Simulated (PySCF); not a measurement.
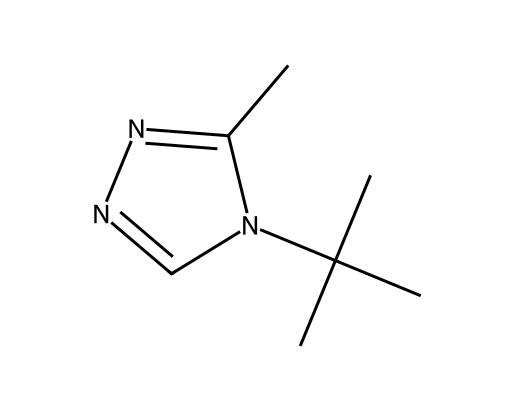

Computed geometry: GFN2-xTB optimisation. No frequency run is at hand to confirm it as a minimum. Properties computed with PBE0/pcSseg-1, gas phase (PySCF 2.14.0).

Q: Give the dipole moment at this level.

A: 6.55 D.

Q: Give the HOMO energy (Kohn–Sham orbital) at this level.

A: −6.89 eV.

Q: Give the LUMO energy (Kohn–Sham orbital) at this level.

A: 0.61 eV.

The PBE0/pcSseg-1 NMR shielding run behind this (23 atoms in its input) needed 52 s of wall time on one thread (processor not recorded).
